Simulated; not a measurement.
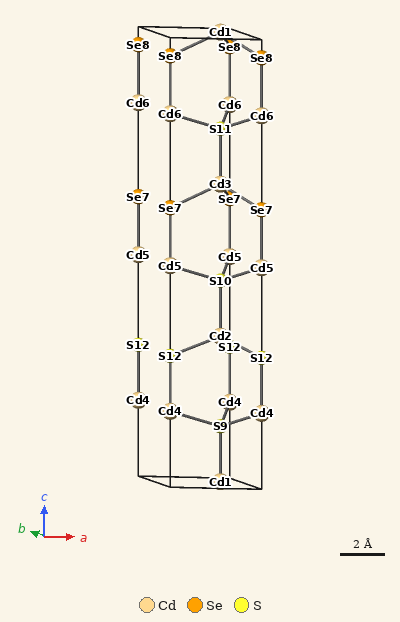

*The structure (ball-and-stick view of the cell of the calculation, seen slightly off an axis; atoms are numbered from 1 in the order of the input). An atom can appear more than once, as a periodic image.*

Single-point calculation, with input and output: Cd3SeS2

- system: Cd3SeS2 (12 atoms in the cell)
- method: DFT PBE, scalar-relativistic, plane waves, PAW, no spin polarisation

The structure was made by a generator, so it may or may not be a known phase. Figures and captions count atoms from 1; the log counts them from 0 in places.

**Input file**
```yaml
crystal:
  lattice:
    - [4.2568203967, 0.0, 0.0]
    - [-2.1284101983, 3.6865146029, 0.0]
    - [0.0, 0.0, 20.8238974]
  atoms:
    - { symbol: Cd, position: [0.6666666667, 0.3333333333, 0.007024] }
    - { symbol: Cd, position: [0.6666666667, 0.3333333333, 0.330783] }
    - { symbol: Cd, position: [0.6666666667, 0.3333333333, 0.66901] }
    - { symbol: Cd, position: [0.0, 0.0, 0.168797] }
    - { symbol: Cd, position: [0.0, 0.0, 0.492792] }
    - { symbol: Cd, position: [0.0, 0.0, 0.830818] }
    - { symbol: Se, position: [0.0, 0.0, 0.621738] }
    - { symbol: Se, position: [0.0, 0.0, 0.959756] }
    - { symbol: S, position: [0.6666666667, 0.3333333333, 0.130303] }
    - { symbol: S, position: [0.6666666667, 0.3333333333, 0.454341] }
    - { symbol: S, position: [0.6666666667, 0.3333333333, 0.792299] }
    - { symbol: S, position: [0.0, 0.0, 0.292338] }
basis:
  ecutwfc: 420
kpoints:
  mp_grid: { grid: [6, 6, 2] }
  band_path: { path: [VBM, CBM], npoints: 2 }
hamiltonian:
  xc: pbe
scf:
  occupations: { method: gaussian, width: 0.02 }
output:
  forces: false
  stress: false
  eigenvalues: true
checkpoint:
  read: start.run
  write: ck
  compress: false
  write_wavefunctions: false
  write_every: 100000
```

Run on 4 threads of Arm Neoverse V2, 24 GiB of memory available, shared host.

Run as:
```bash
dft run input.yaml --threads 4 --pin off --max-ram 8192MiB --backend cpu --events-out ev --progress --plain --runs-dir out
```

**Log**
```
Warning: checkpoint.read: basis.xc_grid differs: saved 2, current 1 (points along each axis for each point of the dense box; where the key is left out runs that use forces, runs that use the stress, dielectric runs by a finite field, finite-displacement phonons, runs of phonons.displacement_patterns under a GGA or a meta-GGA, phonons by method: dfpt, dielectric runs by the response, runs on support functions, runs on PAW files under a meta-GGA or a hybrid on one, runs at kind: all_electron or under a hybrid on a GGA, runs under a text's formulas of a gradient, and runs on PAW files that evaluate rPW86 or Becke's exchange or LYP's correlation can take a finer level, which can go by the root key accuracy; a number is taken as typed: the saved number, typed, holds this deck to the state's level, where the deck is accepted there); the SCF iterates at this deck's level from the saved density; a trajectory continued from that state goes on on another energy surface; basis.xc_grid: 2, typed and accepted, keeps it on the saved one
Engine: dft, aarch64-unknown-linux-gnu
Pseudopotentials: kind: paw
Pseudopotential: Cd, paw, valence charge 20, recommended cutoff 420 eV (normal), Cd.paw
Pseudopotential: Se, paw, valence charge 16, recommended cutoff 420 eV (normal), Se.paw
Pseudopotential: S, paw, valence charge 6, recommended cutoff 420 eV (normal), S.paw
Functional definition: PBE
  parameter kappa = 0.804
  parameter beta = 0.06672455060314922
  exchange = pbe_x(kappa = kappa, mu = beta*pi^2/3)
  correlation = pbe_c(beta = beta)
Crystal: 12 atoms, lattice volume = 326.786 Å³
Basis set: ecut = 420 eV, 6351 PW (Γ)
Bands: 106, of which v1, the nominal top of the filled ones, is band 88 counted from 1 (87 counted from 0)
Symmetry: 6 space group operations
Space group: P3m1 (ITA 156), of the structure as read, at distance tolerance 6.9e-5 Å
k-points: 14 of 72 (time reversal used)
Non-local potential: Cd, projectors of the file, l = 0: 3, l = 1: 2, l = 2: 2, l = 3: 1
Non-local potential: Se, projectors of the file, l = 0: 2, l = 1: 2, l = 2: 3, l = 3: 1
Non-local potential: S, projectors of the file, l = 0: 2, l = 1: 2, l = 2: 2
PAW form: soft (Blöchl's): semilocal exchange-correlation on the pseudo side does not see the compensation charge
PAW one-centre angular grid: Cd, 590 points (default); XC on 64 Gauss nodes
PAW one-centre angular grid: Se, 590 points (default); XC on 64 Gauss nodes
PAW one-centre angular grid: S, 110 points (default); XC on 64 Gauss nodes
Initial density: read from a saved state, or passed on in memory by an earlier SCF of this step, an earlier step, the calling program or the single point that the run made first
Initial wavefunctions: pseudopotential atomic-orbital guess
Functional: x = pbe(κ = 0.804, μ = 0.2195149727645171), c = pbe(β = 0.06672455060314922)
iter 1 solved again at ethr=9.27e-8 eV; its pass at ethr=3.10e-3 eV (dr2=1.63e-4 eV) is discarded
SCF iter   1: F=—  HF=-64080.824994 eV  |F-HF|=—  |Δ(HF+E_count)|=         —  Δρ=3.09e-6  dr2=4.39e-8  ethr=9.27e-8  ⟨swp⟩=3.1  Hψ=9334  notcnv=0
eigensolver tolerance schedule: the retry pair's looser diagonalisation over-reported the residual by 3715.30 of it (diagonalisation noise at 0.12 of the residual, at the tolerance the schedule requests for it); recorded, not acted on — ethr = c·dr2/N_el stays at c = 1.0e-1
preconditioner: auto → Resta (q_TF=auto, 2.461 Å⁻¹)  ε∞=4.5  [insulator: Δε(μ)=0.710 eV  Ē_g=11.382 eV  σ=0.020 eV  W_gap=1.00  n_scr=82 (ndim 8)  ℏωp=21.3 eV  f_vac=0.168  D(μ)=0.00/eV (n_scr^D=0)  ε∞_Penn≈4.5]
SCF iter   2: F=—  HF=-64080.824691 eV  |F-HF|=—  |Δ(HF+E_count)|=   3.03e-4  Δρ=1.80e-6  dr2=1.52e-8  ethr=2.49e-11  ⟨swp⟩=5.1  Hψ=4657  notcnv=0
SCF iter   3: F=-64080.824691 eV  HF=-64080.824691 eV  |F-HF|=8.99e-9  |Δ(HF+E_count)|=   2.65e-8  Δρ=8.17e-7  dr2=4.22e-9  ethr=8.62e-12  ⟨swp⟩=1.0  Hψ=3521  notcnv=0
SCF 1 converged in 3 iterations: F = -64080.824691 eV  dr2 = 4.22e-9
  greatest PAW one-centre occupation: 1.000 electrons in one spin orbital (limit 2), on the Cd atom at site 2 (counted from 0), in its partial waves of l = 0
NSCF: frozen V_eff on 34 k-points
NSCF: frozen V_eff on 34 k-points
NSCF: frozen V_eff on 18 k-points
NSCF: frozen V_eff on 4 k-points
NSCF: frozen V_eff on 4 k-points
NSCF: frozen V_eff on 4 k-points
NSCF: frozen V_eff on 4 k-points
NSCF: frozen V_eff on 4 k-points
NSCF: frozen V_eff on 3 k-points
SCF converged after 3 iterations
Free energy (F): -64080.824691 eV
Harris-Foulkes:  -64080.824691 eV  (|F-HF|=8.99e-9)
Internal energy: -64080.824691 eV  (E = F + TS)
E sigma→0 (E₀):  -64080.824691 eV
Fermi energy:    6.966193 eV
--- Per-component energies (eV) ---
  E_band       = -3907.064391
  E_kinetic    = 3688.935596
  E_local      = -30502.725620  (includes V_loc(G=0)·N_el)
  E_nonlocal   = -875.563850
  E_hartree    = 14239.927079
  E_xc         = -1654.606539
  E_vxc        = -1872.108058  (∫ρ·V_xc dr)
  E_paw        = -30725.389354  (= ΣΔE_a)
  E_vpaw       = -2825.459690  (= ΣTr[D̂ρ^β])
  E_aug_tail   = -0.001154  (compensation charges beyond the density's cutoff)
  E_ewald      = -18251.400849
  E_smearing   = -0.000000  (= −TS)
  E_closure    = 0.000000  (closes the sum)
  Σ components = -64080.824691   (vs F -64080.824691, Δ=0.00e0)
--- Band table (eV; the first three rows and the last of 14) ---
  k-point 0: bands = ["-94.9553", "-94.9493", "-94.9222", "-94.9168", "-94.8606", "-94.8295", "-56.0352", "-56.0213", "-56.0213", "-56.0210", "-56.0207", "-56.0207", "-56.0021", "-55.9883", "-55.9883", "-55.9883", "-55.9882", "-55.9882", "-55.9349", "-55.9349", "-55.9221", "-55.9038", "-55.9038", "-55.8909", "-39.8780", "-39.8727", "-39.8727", "-39.8607", "-39.8607", "-39.8464", "-39.8410", "-39.8410", "-39.8291", "-39.8291", "-5.7344", "-5.6408", "-5.6304", "-5.4583", "-5.4423", "-5.3523", "-1.2244", "-1.2244", "-1.2092", "-1.2092", "-1.2031", "-1.1927", "-1.1927", "-1.1596", "-1.1596", "-1.1273", "-1.1021", "-1.0866", "-1.0866", "-1.0553", "-1.0553", "-0.8778", "-0.8778", "-0.8657", "-0.8657", "-0.8417", "-0.8417", "-0.8175", "-0.8056", "-0.8056", "-0.7906", "-0.7725", "-0.7725", "-0.7436", "-0.7436", "-0.5042", "2.3283", "3.1557", "3.2085", "4.8541", "4.9184", "5.6080", "5.6080", "5.7912", "5.7912", "5.8301", "5.8301", "6.1072", "6.1072", "6.3569", "6.5179", "6.5179", "6.6108", "6.6108", "7.3212", "8.5475", "8.5867", "8.8833", "9.1248", "9.1939", "12.2389", "12.3929", "12.6700", "12.6700", "12.8121", "12.8121", "12.8464", "12.8464", "12.9336", "13.0143", "13.0820", "13.3076"]
  k-point 1: bands = ["-94.9553", "-94.9493", "-94.9222", "-94.9168", "-94.8606", "-94.8295", "-56.0352", "-56.0213", "-56.0213", "-56.0210", "-56.0207", "-56.0207", "-56.0021", "-55.9883", "-55.9883", "-55.9883", "-55.9882", "-55.9882", "-55.9349", "-55.9349", "-55.9221", "-55.9038", "-55.9038", "-55.8909", "-39.8780", "-39.8727", "-39.8727", "-39.8607", "-39.8607", "-39.8464", "-39.8410", "-39.8410", "-39.8291", "-39.8291", "-5.7204", "-5.6924", "-5.5544", "-5.5303", "-5.3974", "-5.3635", "-1.2244", "-1.2244", "-1.2093", "-1.2093", "-1.1966", "-1.1925", "-1.1925", "-1.1640", "-1.1598", "-1.1598", "-1.0865", "-1.0865", "-1.0554", "-1.0554", "-1.0227", "-0.9587", "-0.8768", "-0.8768", "-0.8674", "-0.8674", "-0.8406", "-0.8406", "-0.8060", "-0.8060", "-0.7725", "-0.7725", "-0.7436", "-0.7436", "-0.6139", "-0.5911", "2.5459", "2.5936", "3.9351", "4.0521", "5.6125", "5.6125", "5.7392", "5.7571", "5.7571", "5.8103", "5.8690", "5.8690", "6.0950", "6.0950", "6.5261", "6.5261", "6.6055", "6.6055", "7.8530", "7.8800", "8.8630", "8.9055", "9.1110", "9.1987", "12.2300", "12.5583", "12.6273", "12.6794", "12.6794", "12.7438", "12.7438", "12.8729", "12.9826", "12.9826", "13.1088", "13.1088"]
  k-point 2: bands = ["-94.9553", "-94.9493", "-94.9222", "-94.9167", "-94.8606", "-94.8295", "-56.0352", "-56.0214", "-56.0213", "-56.0210", "-56.0208", "-56.0207", "-56.0021", "-55.9884", "-55.9883", "-55.9883", "-55.9883", "-55.9882", "-55.9349", "-55.9349", "-55.9221", "-55.9038", "-55.9038", "-55.8909", "-39.8780", "-39.8727", "-39.8727", "-39.8607", "-39.8607", "-39.8464", "-39.8410", "-39.8410", "-39.8291", "-39.8291", "-5.6531", "-5.5687", "-5.5593", "-5.4094", "-5.3949", "-5.3165", "-1.1917", "-1.1894", "-1.1730", "-1.1719", "-1.1551", "-1.1547", "-1.1492", "-1.1214", "-1.1171", "-1.0963", "-1.0663", "-1.0519", "-1.0357", "-1.0206", "-1.0088", "-0.8974", "-0.8896", "-0.8759", "-0.8636", "-0.8580", "-0.8497", "-0.8397", "-0.8066", "-0.8015", "-0.7822", "-0.7689", "-0.7402", "-0.7006", "-0.6761", "-0.4532", "2.4897", "3.1838", "3.2178", "4.4122", "4.4332", "4.7474", "5.0146", "5.1842", "5.2925", "5.3318", "5.5364", "5.5833", "5.7867", "5.8803", "5.9107", "6.1890", "6.2832", "6.4064", "8.4924", "9.2161", "9.2447", "9.6969", "9.9725", "10.0306", "11.8461", "11.9257", "12.0178", "12.0798", "12.1469", "12.9127", "12.9736", "13.0262", "13.1066", "13.2149", "13.2710", "13.5565"]
  k-point 13: bands = ["-94.9553", "-94.9493", "-94.9222", "-94.9167", "-94.8606", "-94.8295", "-56.0352", "-56.0215", "-56.0215", "-56.0210", "-56.0210", "-56.0209", "-56.0020", "-55.9885", "-55.9885", "-55.9884", "-55.9884", "-55.9883", "-55.9351", "-55.9350", "-55.9221", "-55.9040", "-55.9039", "-55.8909", "-39.8780", "-39.8727", "-39.8727", "-39.8607", "-39.8607", "-39.8463", "-39.8411", "-39.8410", "-39.8291", "-39.8290", "-5.3034", "-5.2965", "-5.2772", "-5.2710", "-5.2634", "-5.2432", "-1.1418", "-1.1140", "-1.0726", "-1.0576", "-1.0479", "-1.0403", "-1.0074", "-1.0063", "-0.9993", "-0.9883", "-0.9605", "-0.9352", "-0.8824", "-0.8791", "-0.8736", "-0.8728", "-0.8643", "-0.8583", "-0.8492", "-0.8230", "-0.8222", "-0.7927", "-0.7911", "-0.7632", "-0.3994", "-0.3882", "-0.3880", "-0.3767", "-0.3739", "-0.3649", "2.5462", "2.6272", "2.7426", "2.7892", "2.8654", "2.9415", "3.5844", "3.7183", "4.0739", "4.3108", "4.7839", "4.8045", "4.8448", "4.8671", "4.8839", "5.0413", "5.3118", "5.5058", "10.4721", "10.5013", "10.9184", "10.9888", "11.0285", "11.1423", "11.2086", "11.2723", "12.2749", "12.4115", "12.5455", "12.8066", "13.0334", "13.0748", "13.2806", "13.4165", "13.4177", "13.5796"]
```

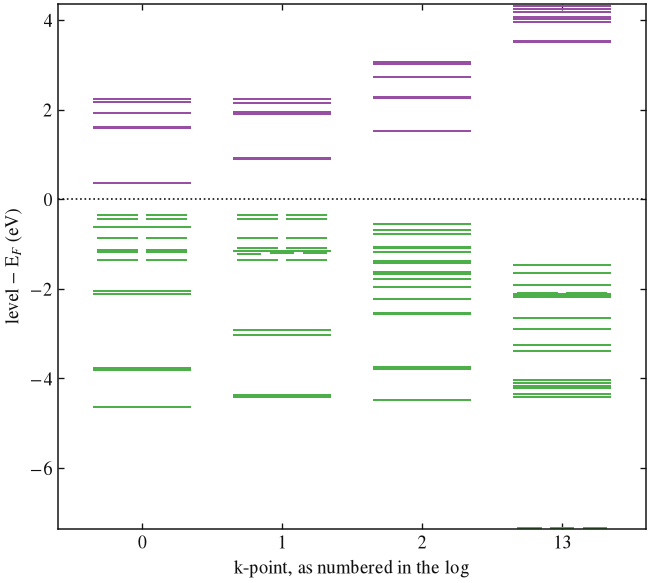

*Kohn–Sham levels near the Fermi level (dotted) at the few k-points that the log prints; levels within 0.02 eV of each other stand side by side.*

Among these points the highest filled and lowest empty levels are 0.71 eV apart, which is the gap on the mesh.

**Results in brief**

- outcome: converged
- space group (tolerance 0.01 Å): P3m1 (156)
- electrons treated: 176
- free energy: −64080.8247 eV
- Fermi energy: 6.966 eV
- gap on the k-point mesh: 0.71 eV
- gap on the band path: 0.71 eV
- wall time: 62 s (CPU time 4.1 min)
- peak memory: 1.4 GiB
